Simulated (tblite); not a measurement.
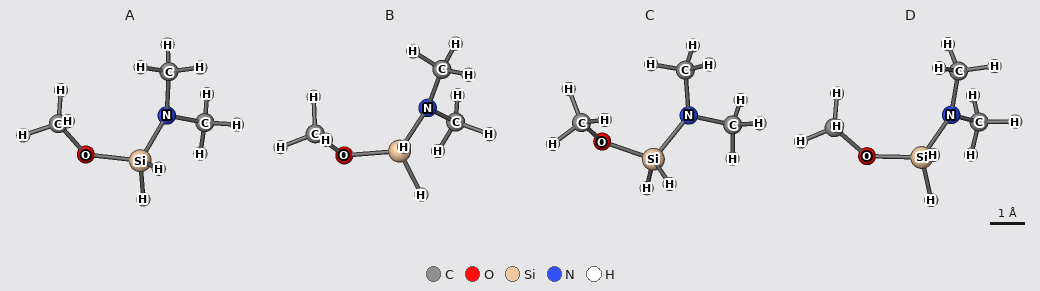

4 geometries from one relaxation of C₃H₁₁NOSi, in shuffled order. Style: ball-and-stick. Shown at a tilt.

Computed with tblite 0.8.0, GFN2-xTB geometry optimisation, gas phase. 

### Order the frames from highest to lowest energy.

B, D, A, C. They are steps 0, 69, 149, 189, at +0.570 eV, +0.060 eV, +0.029 eV relative to the last. The largest move after the best rigid fit is that of an H atom, 1.69 Å. Largest moves by element: H 1.69 Å, C 0.66 Å, Si 0.63 Å, O 0.45 Å, N 0.25 Å. Near-neighbour distances that change, for instance: O–Si 1.708 → 1.618 Å, N–Si 1.758 → 1.720 Å, H–Si 1.486 → 1.455 Å, C–N 1.412 → 1.442 Å. Bond angles that change, for instance: C–O–Si 111.8° → 131.7°, H–Si–H 106.9° → 113.4°, Si–N–C 117.9° → 123.9°. Among other motions, groups turn about N–Si by about 70°, C–O by about 40°, C–N by about 25°. Over 189 geometry steps the energy falls by 0.570 eV.

Run time: the GFN2-xTB geometry optimisation behind this (17 atoms in its input) took 1.2 s of wall time on one thread of Arm Neoverse V1, with a peak memory of 0.18 GiB. The host was shared, so the time is rough.
